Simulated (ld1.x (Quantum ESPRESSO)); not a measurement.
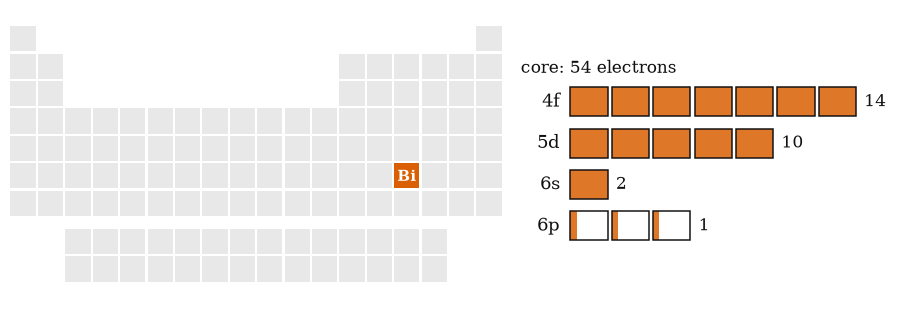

Left, the place of bismuth in the periodic table; right, the valence shells of the reference configuration: a box for each of the 2l + 1 orbitals, shaded by the share of the shell that is filled, with the electron count at the right.

**Pseudopotential generation: Bi (part 1 of 2)**

Bismuth (Bi, Z = 83), core [Xe], reference valence 4f14 5d10 6s2 6p1 (an ion of charge +2), valence charge 29. Computed at this level: RRKJ potential, BLYP, scalar-relativistic, made with ld1.x (Quantum ESPRESSO) 7.5.

Input file:
```
 &input
   title='Bi', zed=83., rel=1, dft='BLYP', iswitch=3,
   config='[Xe] 4f14 5d10 6s2 6p1',
   nld=4, rlderiv=2.15, eminld=-14.0, emaxld=5.0, deld=0.04
 /
 &inputp
   pseudotype=2, tm=.false., rho0=0.02, lloc=1,
   nlcc=.true., new_core_ps=.true., rcore=0.35,
   file_pseudopw='Bi.UPF', file_wfcaegen='ae.wfc', file_wfcncgen='nc.wfc', file_beta='beta', file_chi='chi'
 /
4
6S  1  0   2.00   0.00  1.75  1.75  0.0
5D  3  2  10.00   0.00  1.60  1.60  0.0
4F  4  3  14.00   0.00  0.65  0.65  0.0
6P  2  1   1.00   0.00  1.95  1.95  0.0
 &test
   configts(1)='4f14 5d10 6s2 6p1'
 /
```

Input of the test run:
```
 &input
   title='Bi', zed=83., rel=1, dft='BLYP', iswitch=2,
   config='[Xe] 4f14 5d10 6s2 6p1'
 /
 &test
   file_pseudo='Bi.UPF', nconf=8,
   configts(1)='4f14 5d10 6s2 6p1',
   configts(2)='4f14 5d10 6s2 6p3',
   configts(3)='4f14 5d10 6s2 6p2',
   configts(4)='4f14 5d10 6s2 6p0',
   configts(5)='4f14 5d10 6s0 6p5',
   configts(6)='4f14 5d10 6s1 6p0',
   configts(7)='4f13 5d10 6s2 6p3',
   configts(8)='4f14 5d9 6s2 6p4'
 /
```

Command:
```bash
ld1.x < Bi.in > Bi.out
```

Output:
```
     Program LD1 v.7.5
     --------------------------- All-electron run ----------------------------

     Bi
     scalar relativistic calculation

     atomic number is 83.00
     dft =BLYP   lsd =0 sic =0 latt =0  beta=0.20 tr2=1.0E-14
     Exchange-correlation= BLYP
                           (   1   3   1   3   0   0   0)
     mesh =1283 r(mesh) = 100.09897 a.u. xmin = -7.00 dx = 0.01250
     1 Ry =  13.60569312 eV, c = 137.03599908

     n l     nl                  e(Ry)          e(Ha)          e(eV)
     1 0     1S 1( 2.00)     -6667.4145     -3333.7073    -90714.7956
     2 0     2S 1( 2.00)     -1198.9995      -599.4998    -16313.2196
     2 1     2P 1( 6.00)     -1025.5971      -512.7986    -13953.9597
     3 0     3S 1( 2.00)      -290.3817      -145.1908     -3950.8437
     3 1     3P 1( 6.00)      -240.8599      -120.4300     -3277.0659
     4 0     4S 1( 2.00)       -67.6193       -33.8096      -920.0072
     4 1     4P 1( 6.00)       -51.3988       -25.6994      -699.3168
     3 2     3D 1(10.00)      -191.1903       -95.5952     -2601.2770
     5 0     5S 1( 2.00)       -12.8775        -6.4387      -175.2068
     5 1     5P 1( 6.00)        -8.3191        -4.1596      -113.1876
     4 2     4D 1(10.00)       -32.8826       -16.4413      -447.3909
     4 3     4F 1(14.00)       -12.4930        -6.2465      -169.9766
     5 2     5D 1(10.00)        -3.2552        -1.6276       -44.2888
     6 0     6S 1( 2.00)        -2.2534        -1.1267       -30.6596
     6 1     6P 1( 1.00)        -1.4122        -0.7061       -19.2144

     final scf error:  2.6E-15 reached in  21 iterations

     Etot =  -43062.033896 Ry,  -21531.016948 Ha, -585888.818438 eV

     Ekin =   48867.195264 Ry,   24433.597632 Ha,  664872.062540 eV
     Encl = -107557.114388 Ry,  -53778.557194 Ha,-1463389.091554 eV
     Eh   =   16418.143319 Ry,    8209.071659 Ha,  223380.219643 eV
     Exc  =    -790.258090 Ry,    -395.129045 Ha,  -10752.009067 eV

     normalization and overlap integrals

     s(1S/1S) =  1.000000  <r> =   0.0158  <r2> =    0.0003  r(max) =   0.0096
     s(2S/2S) =  1.000000  <r> =   0.0665  <r2> =    0.0052  r(max) =   0.0561
     s(2P/2P) =  1.000000  <r> =   0.0605  <r2> =    0.0045  r(max) =   0.0471
     s(3S/3S) =  1.000000  <r> =   0.1716  <r2> =    0.0337  r(max) =   0.1582
     s(3P/3P) =  1.000000  <r> =   0.1737  <r2> =    0.0350  r(max) =   0.1582
     s(4S/4S) =  1.000000  <r> =   0.3770  <r2> =    0.1604  r(max) =   0.3565
     s(4P/4P) =  1.000000  <r> =   0.4026  <r2> =    0.1841  r(max) =   0.3748
     s(3D/3D) =  1.000000  <r> =   0.1575  <r2> =    0.0290  r(max) =   0.1295
     s(5S/5S) =  1.000000  <r> =   0.8304  <r2> =    0.7722  r(max) =   0.7739
     s(5P/5P) =  1.000000  <r> =   0.9476  <r2> =    1.0118  r(max) =   0.8553
     s(4D/4D) =  1.000000  <r> =   0.4225  <r2> =    0.2059  r(max) =   0.3795
     s(4F/4F) =  1.000000  <r> =   0.4410  <r2> =    0.2322  r(max) =   0.3434
     s(5D/5D) =  1.000000  <r> =   1.2271  <r2> =    1.7383  r(max) =   1.0316
     s(6S/6S) =  1.000000  <r> =   2.0719  <r2> =    4.8147  r(max) =   1.8334
     s(6P/6P) =  1.000000  <r> =   2.6314  <r2> =    7.7968  r(max) =   2.2960

     ------------------------ End of All-electron run ------------------------

     --------------------- Generating NC pseudopotential ---------------------

      Generating local pot.: lloc=1, matching radius rcloc =   1.9500

      Computing core charge for nlcc:

       r > 0.35 : true rho core
      Core charge pseudized with two Bessel functions
      Integrated core pseudo-charge :  29.36

      Wfc   6S  rcut= 1.744  Estimated cut-off energy=       14.19 Ry
      Using 4 Bessel functions for this wfc, rho(0) = 0.020
      This function has    0 nodes for 0 < r <    1.744

      Wfc   5D  rcut= 1.618  Estimated cut-off energy=       90.51 Ry
      This function has    0 nodes for 0 < r <    1.618

      Wfc   4F  rcut= 0.658  Estimated cut-off energy=      690.58 Ry
      This function has    0 nodes for 0 < r <    0.658

     ------------------- End of pseudopotential generation -------------------

     --------------------------- All-electron run ----------------------------

     Bi
     scalar relativistic calculation

     atomic number is 83.00
     dft =BLYP   lsd =0 sic =0 latt =0  beta=0.20 tr2=1.0E-14
     Exchange-correlation= BLYP
                           (   1   3   1   3   0   0   0)
     mesh =1283 r(mesh) = 100.09897 a.u. xmin = -7.00 dx = 0.01250
     1 Ry =  13.60569312 eV, c = 137.03599908

     n l     nl                  e(Ry)          e(Ha)          e(eV)
     1 0     1S 1( 2.00)     -6667.4145     -3333.7073    -90714.7956
     2 0     2S 1( 2.00)     -1198.9995      -599.4998    -16313.2196
     2 1     2P 1( 6.00)     -1025.5971      -512.7986    -13953.9597
     3 0     3S 1( 2.00)      -290.3817      -145.1908     -3950.8437
     3 1     3P 1( 6.00)      -240.8599      -120.4300     -3277.0659
     4 0     4S 1( 2.00)       -67.6193       -33.8096      -920.0072
     4 1     4P 1( 6.00)       -51.3988       -25.6994      -699.3168
     3 2     3D 1(10.00)      -191.1903       -95.5952     -2601.2770
     5 0     5S 1( 2.00)       -12.8775        -6.4387      -175.2068
     5 1     5P 1( 6.00)        -8.3191        -4.1596      -113.1876
     4 2     4D 1(10.00)       -32.8826       -16.4413      -447.3909
     4 3     4F 1(14.00)       -12.4930        -6.2465      -169.9766
     5 2     5D 1(10.00)        -3.2552        -1.6276       -44.2888
     6 0     6S 1( 2.00)        -2.2534        -1.1267       -30.6596
     6 1     6P 1( 1.00)        -1.4122        -0.7061       -19.2144

     final scf error:  2.6E-15 reached in  21 iterations

     Etot =  -43062.033896 Ry,  -21531.016948 Ha, -585888.818438 eV

     Ekin =   48867.195264 Ry,   24433.597632 Ha,  664872.062540 eV
     Encl = -107557.114388 Ry,  -53778.557194 Ha,-1463389.091554 eV
     Eh   =   16418.143319 Ry,    8209.071659 Ha,  223380.219643 eV
     Exc  =    -790.258090 Ry,    -395.129045 Ha,  -10752.009067 eV

     normalization and overlap integrals

     s(1S/1S) =  1.000000  <r> =   0.0158  <r2> =    0.0003  r(max) =   0.0096
     s(2S/2S) =  1.000000  <r> =   0.0665  <r2> =    0.0052  r(max) =   0.0561
     s(2P/2P) =  1.000000  <r> =   0.0605  <r2> =    0.0045  r(max) =   0.0471
     s(3S/3S) =  1.000000  <r> =   0.1716  <r2> =    0.0337  r(max) =   0.1582
     s(3P/3P) =  1.000000  <r> =   0.1737  <r2> =    0.0350  r(max) =   0.1582
     s(4S/4S) =  1.000000  <r> =   0.3770  <r2> =    0.1604  r(max) =   0.3565
     s(4P/4P) =  1.000000  <r> =   0.4026  <r2> =    0.1841  r(max) =   0.3748
     s(3D/3D) =  1.000000  <r> =   0.1575  <r2> =    0.0290  r(max) =   0.1295
     s(5S/5S) =  1.000000  <r> =   0.8304  <r2> =    0.7722  r(max) =   0.7739
     s(5P/5P) =  1.000000  <r> =   0.9476  <r2> =    1.0118  r(max) =   0.8553
     s(4D/4D) =  1.000000  <r> =   0.4225  <r2> =    0.2059  r(max) =   0.3795
     s(4F/4F) =  1.000000  <r> =   0.4410  <r2> =    0.2322  r(max) =   0.3434
     s(5D/5D) =  1.000000  <r> =   1.2271  <r2> =    1.7383  r(max) =   1.0316
     s(6S/6S) =  1.000000  <r> =   2.0719  <r2> =    4.8147  r(max) =   1.8334
     s(6P/6P) =  1.000000  <r> =   2.6314  <r2> =    7.7968  r(max) =   2.2960

     ------------------------ End of All-electron run ------------------------

     Computing logarithmic derivative in   2.14348

       Warning: n=4, l=3 expected 0 nodes, found 1
       Setting wfc to zero for this iteration
       (This warning will only be printed once per wavefunction)

     Computing logarithmic derivative in   2.14348
     Computing the partial wave expansion
     R is outside the sphere for l=    0 j= 0.00
       no projector for channel:   1
     R is outside the sphere for l=    2 j= 0.00
     R is outside the sphere for l=    3 j= 0.00

     ---------------------- Testing the pseudopotential ----------------------

     Bi
     scalar relativistic calculation

     atomic number is 83.00   valence charge is 29.00
     dft =BLYP   lsd =0 sic =0 latt =0  beta=0.20 tr2=1.0E-14
     mesh =1283 r(mesh) = 100.09897 xmin = -7.00 dx = 0.01250

     n l     nl             e AE (Ry)        e PS (Ry)    De AE-PS (Ry)
     4 3     4F   1(14.00)      -12.49305      -12.49305       -0.00000
     3 2     5D   1(10.00)       -3.25517       -3.25517        0.00000
     1 0     6S   1( 2.00)       -2.25344       -2.25345        0.00001
     2 1     6P   1( 1.00)       -1.41224       -1.41223       -0.00000

     eps = 8.3E-16  iter = 11

     Etot =  -43062.033896 Ry,  -21531.016948 Ha, -585888.818438 eV
     Etotps = -1105.276470 Ry,    -552.638235 Ha,  -15038.052462 eV

     Ekin =    1409.693357 Ry,     704.846679 Ha,   19179.855218 eV
     Encl =   -1585.107019 Ry,    -792.553510 Ha,  -21566.479669 eV
     Ehrt =     783.300187 Ry,     391.650093 Ha,   10657.341967 eV
     Ecxc =    -224.820697 Ry,    -112.410348 Ha,   -3058.841407 eV
     (Ecc =    -118.064916 Ry,     -59.032458 Ha,   -1606.355014 eV)
     Epseu=   -1488.342298 Ry,    -744.171149 Ha,  -20249.928572 eV

     ---------------------- End of pseudopotential test ----------------------
```

Output of the test run (extracts):
```
     ---------------------- Testing the pseudopotential ----------------------

     Bi
     scalar relativistic calculation

     atomic number is 83.00   valence charge is 29.00
     dft =BLYP   lsd =0 sic =0 latt =0  beta=0.20 tr2=1.0E-14
     mesh =1283 r(mesh) = 100.09897 xmin = -7.00 dx = 0.01250

     n l     nl             e AE (Ry)        e PS (Ry)    De AE-PS (Ry)
     4 3     4F   1(14.00)      -12.49305      -14.63706        2.14401  !
     3 2     5D   1(10.00)       -3.25517       -5.36694        2.11177  !
     1 0     6S   1( 2.00)       -2.25344       -2.25344        0.00000
     2 1     6P   1( 1.00)       -1.41224       -1.55151        0.13928  !

     eps = 4.1E-15  iter = 38

     Etot =  -43062.033896 Ry,  -21531.016948 Ha, -585888.818439 eV
     Etotps = -1102.256589 Ry,    -551.128294 Ha,  -14996.964887 eV

     Ekin =    1405.855929 Ry,     702.927964 Ha,   19127.644339 eV
     Encl =   -1524.257131 Ry,    -762.128566 Ha,  -20738.574768 eV
     Ehrt =     728.516672 Ry,     364.258336 Ha,    9911.974268 eV
     Ecxc =    -223.030587 Ry,    -111.515293 Ha,   -3034.485721 eV
     (Ecc =    -118.064916 Ry,     -59.032458 Ha,   -1606.355014 eV)
     Epseu=   -1489.341471 Ry,    -744.670735 Ha,  -20263.523006 eV

     ---------------------- End of pseudopotential test ----------------------

     ---------------------- Testing the pseudopotential ----------------------

     Bi
     scalar relativistic calculation

     atomic number is 83.00   valence charge is 29.00
     dft =BLYP   lsd =0 sic =0 latt =0  beta=0.20 tr2=1.0E-14
     mesh =1283 r(mesh) = 100.09897 xmin = -7.00 dx = 0.01250

     n l     nl             e AE (Ry)        e PS (Ry)    De AE-PS (Ry)
     4 3     4F   1(14.00)      -11.19759       -1.23502       -9.96258  !
     3 2     5D   1(10.00)       -1.97326       -0.00000       -1.97326  !
     1 0     6S   1( 2.00)       -1.05647       -1.04301       -0.01346  !
     2 1     6P   1( 3.00)       -0.32774       -0.00000       -0.32774  !

     eps = 2.7E-15  iter =147

     Etot =  -43063.727668 Ry,  -21531.863834 Ha, -585911.863380 eV
     Etotps =  -145.135197 Ry,     -72.567598 Ha,   -1974.664948 eV
     dEtot_ae =      -1.693772 Ry
     dEtot_ps =     957.121392 Ry,   Delta E=    -958.815164 Ry

     Ekin =     129.391432 Ry,      64.695716 Ha,    1760.460113 eV
     Encl =    -156.193576 Ry,     -78.096788 Ha,   -2125.121864 eV
     Ehrt =       8.159851 Ry,       4.079925 Ha,     111.020427 eV
     Ecxc =    -126.492903 Ry,     -63.246452 Ha,   -1721.023623 eV
     (Ecc =    -118.064916 Ry,     -59.032458 Ha,   -1606.355014 eV)

     ---------------------- End of pseudopotential test ----------------------

     ---------------------- Testing the pseudopotential ----------------------

     Bi
     scalar relativistic calculation

     atomic number is 83.00   valence charge is 29.00
     dft =BLYP   lsd =0 sic =0 latt =0  beta=0.20 tr2=1.0E-14
     mesh =1283 r(mesh) = 100.09897 xmin = -7.00 dx = 0.01250

     n l     nl             e AE (Ry)        e PS (Ry)    De AE-PS (Ry)
     4 3     4F   1(14.00)      -11.79710      -11.73325       -0.06385  !
     3 2     5D   1(10.00)       -2.56863       -2.54206       -0.02657  !
     1 0     6S   1( 2.00)       -1.61837       -1.60918       -0.00919  !
     2 1     6P   1( 2.00)       -0.83609       -0.83296       -0.00313

     eps = 7.4E-15  iter = 57

     Etot =  -43063.152742 Ry,  -21531.576371 Ha, -585904.041120 eV
     Etotps = -1106.394359 Ry,    -553.197180 Ha,  -15053.262124 eV
     dEtot_ae =      -1.118846 Ry
     dEtot_ps =      -4.137771 Ry,   Delta E=       3.018924 Ry

     Ekin =    1409.110894 Ry,     704.555447 Ha,   19171.930397 eV
     Encl =   -1606.350911 Ry,    -803.175456 Ha,  -21855.517543 eV
     Ehrt =     803.381548 Ry,     401.690774 Ha,   10930.562797 eV
     Ecxc =    -225.452027 Ry,    -112.726013 Ha,   -3067.431093 eV
     (Ecc =    -118.064916 Ry,     -59.032458 Ha,   -1606.355014 eV)
     Epseu=   -1487.083863 Ry,    -743.541931 Ha,  -20232.806681 eV

     ---------------------- End of pseudopotential test ----------------------

     ---------------------- Testing the pseudopotential ----------------------

     Bi
     scalar relativistic calculation

     atomic number is 83.00   valence charge is 29.00
     dft =BLYP   lsd =0 sic =0 latt =0  beta=0.20 tr2=1.0E-14
     mesh =1283 r(mesh) = 100.09897 xmin = -7.00 dx = 0.01250

     n l     nl             e AE (Ry)        e PS (Ry)    De AE-PS (Ry)
     4 3     4F   1(14.00)      -13.26500      -15.22044        1.95544  !
     3 2     5D   1(10.00)       -4.01134       -3.55950       -0.45184  !
     1 0     6S   1( 2.00)       -2.94194       -2.92229       -0.01966  !
     2 1     6P   1( 0.00)       -2.03937       -2.03937        0.00000

     eps = 7.3E-15  iter = 21

     Etot =  -43060.312753 Ry,  -21530.156377 Ha, -585865.401102 eV
     Etotps =  -372.590617 Ry,    -186.295308 Ha,   -5069.353592 eV
     dEtot_ae =       1.721143 Ry
     dEtot_ps =     729.665972 Ry,   Delta E=    -727.944829 Ry

     Ekin =    -254.525701 Ry,    -127.262850 Ha,   -3462.998578 eV
     Encl =       0.000000 Ry,       0.000000 Ha,       0.000000 eV
     Ehrt =       0.000000 Ry,       0.000000 Ha,       0.000000 eV
     Ecxc =    -118.064916 Ry,     -59.032458 Ha,   -1606.355014 eV
     (Ecc =    -118.064916 Ry,     -59.032458 Ha,   -1606.355014 eV)

     ---------------------- End of pseudopotential test ----------------------

     ---------------------- Testing the pseudopotential ----------------------

     Bi
     scalar relativistic calculation

     atomic number is 83.00   valence charge is 29.00
     dft =BLYP   lsd =0 sic =0 latt =0  beta=0.20 tr2=1.0E-14
     mesh =1283 r(mesh) = 100.09897 xmin = -7.00 dx = 0.01250

     n l     nl             e AE (Ry)        e PS (Ry)    De AE-PS (Ry)
     4 3     4F   1(14.00)      -11.44915      -11.46805        0.01890  !
     3 2     5D   1(10.00)       -2.20287       -2.21248        0.00960  !
     1 0     6S   1( 0.00)       -1.20178       -1.20341        0.00163
     2 1     6P   1( 5.00)       -0.41875       -0.41892        0.00018

     eps = 7.1E-15  iter = 26

     Etot =  -43062.214535 Ry,  -21531.107268 Ha, -585891.276164 eV
     Etotps = -1105.456386 Ry,    -552.728193 Ha,  -15040.500355 eV
     dEtot_ae =      -0.180639 Ry
     dEtot_ps =      -3.199798 Ry,   Delta E=       3.019158 Ry

     Ekin =    1411.216780 Ry,     705.608390 Ha,   19200.582436 eV
     Encl =   -1615.906250 Ry,    -807.953125 Ha,  -21985.524552 eV
     Ehrt =     812.277494 Ry,     406.138747 Ha,   11051.598309 eV
     Ecxc =    -225.436528 Ry,    -112.718264 Ha,   -3067.220221 eV
     (Ecc =    -118.064916 Ry,     -59.032458 Ha,   -1606.355014 eV)
     Epseu=   -1487.607882 Ry,    -743.803941 Ha,  -20239.936327 eV

     ---------------------- End of pseudopotential test ----------------------

     ---------------------- Testing the pseudopotential ----------------------

     Bi
     scalar relativistic calculation

     atomic number is 83.00   valence charge is 29.00
     dft =BLYP   lsd =0 sic =0 latt =0  beta=0.20 tr2=1.0E-14
     mesh =1283 r(mesh) = 100.09897 xmin = -7.00 dx = 0.01250

     n l     nl             e AE (Ry)        e PS (Ry)    De AE-PS (Ry)
     4 3     4F   1(14.00)      -14.23125      -15.20170        0.97046  !
     3 2     5D   1(10.00)       -4.94126       -5.91534        0.97407  !
     1 0     6S   1( 1.00)       -3.75184       -4.59597        0.84413  !
     2 1     6P   1( 0.00)       -2.77055       -3.54996        0.77940  !

     eps = 8.8E-15  iter = 31

     Etot =  -43056.970049 Ry,  -21528.485025 Ha, -585819.921297 eV
     Etotps = -1100.629239 Ry,    -550.314619 Ha,  -14974.823661 eV
     dEtot_ae =       5.063847 Ry
     dEtot_ps =       1.627350 Ry,   Delta E=       3.436496 Ry

     Ekin =    1405.167930 Ry,     702.583965 Ha,   19118.283639 eV
     Encl =   -1508.366130 Ry,    -754.183065 Ha,  -20522.366683 eV
     Ehrt =     714.878235 Ry,     357.439118 Ha,    9726.413890 eV
     Ecxc =    -222.677952 Ry,    -111.338976 Ha,   -3029.687880 eV
     (Ecc =    -118.064916 Ry,     -59.032458 Ha,   -1606.355014 eV)
     Epseu=   -1489.631322 Ry,    -744.815661 Ha,  -20267.466628 eV

     ---------------------- End of pseudopotential test ----------------------

     ---------------------- Testing the pseudopotential ----------------------

     Bi
     scalar relativistic calculation

     atomic number is 83.00   valence charge is 29.00
     dft =BLYP   lsd =0 sic =0 latt =0  beta=0.20 tr2=1.0E-14
     mesh =1283 r(mesh) = 100.09897 xmin = -7.00 dx = 0.01250

     n l     nl             e AE (Ry)        e PS (Ry)    De AE-PS (Ry)
     4 3     4F   1(13.00)      -13.29730      -16.42488        3.12759  !
     3 2     5D   1(10.00)       -3.05378       -5.68545        2.63166  !
     1 0     6S   1( 2.00)       -1.80142       -1.80142        0.00000
     2 1     6P   1( 3.00)       -0.94078       -1.33294        0.39217  !

     eps = 6.6E-16  iter = 34

     Etot =  -43051.497118 Ry,  -21525.748559 Ha, -585745.458278 eV
     Etotps = -1088.703380 Ry,    -544.351690 Ha,  -14812.564094 eV
     dEtot_ae =      10.536777 Ry
     dEtot_ps =      13.553208 Ry,   Delta E=      -3.016431 Ry

     Ekin =    1331.778616 Ry,     665.889308 Ha,   18119.771159 eV
     Encl =   -1497.046561 Ry,    -748.523280 Ha,  -20368.356098 eV
     Ehrt =     701.239840 Ry,     350.619920 Ha,    9540.854068 eV
     Ecxc =    -219.056681 Ry,    -109.528341 Ha,   -2980.417979 eV
     (Ecc =    -118.064916 Ry,     -59.032458 Ha,   -1606.355014 eV)
     Epseu=   -1405.618594 Ry,    -702.809297 Ha,  -19124.415244 eV

     ---------------------- End of pseudopotential test ----------------------

     ---------------------- Testing the pseudopotential ----------------------

     Bi
     scalar relativistic calculation

     atomic number is 83.00   valence charge is 29.00
     dft =BLYP   lsd =0 sic =0 latt =0  beta=0.20 tr2=1.0E-14
     mesh =1283 r(mesh) = 100.09897 xmin = -7.00 dx = 0.01250

     n l     nl             e AE (Ry)        e PS (Ry)    De AE-PS (Ry)
     4 3     4F   1(14.00)      -11.64764      -11.81311        0.16547  !
     3 2     5D   1( 9.00)       -2.29811       -2.35640        0.05829  !
     1 0     6S   1( 2.00)       -1.19815       -1.19883        0.00068
     2 1     6P   1( 4.00)       -0.39902       -0.39926        0.00025

     eps = 3.0E-15  iter = 20

     Etot =  -43061.955699 Ry,  -21530.977850 Ha, -585887.754519 eV
     Etotps = -1105.167898 Ry,    -552.583949 Ha,  -15036.575263 eV
     dEtot_ae =       0.078197 Ry
     dEtot_ps =      -2.911309 Ry,   Delta E=       2.989506 Ry

     Ekin =    1406.986524 Ry,     703.493262 Ha,   19143.026870 eV
     Encl =   -1610.549421 Ry,    -805.274710 Ha,  -21912.641178 eV
     Ehrt =     806.149469 Ry,     403.074735 Ha,   10968.222292 eV
     Ecxc =    -224.882201 Ry,    -112.441100 Ha,   -3059.678212 eV
     (Ecc =    -118.064916 Ry,     -59.032458 Ha,   -1606.355014 eV)
     Epseu=   -1482.872269 Ry,    -741.436135 Ha,  -20175.505035 eV

     ---------------------- End of pseudopotential test ----------------------
```

(Continued in part 2.) Outcome of the run: generated, with a ghost state; 4f isn't converged at 400 Ry in the Bessel test; ld1.x warns of wrong node counts.

The calculation behind this needed 4.1 s of wall time on one thread (processor not recorded).
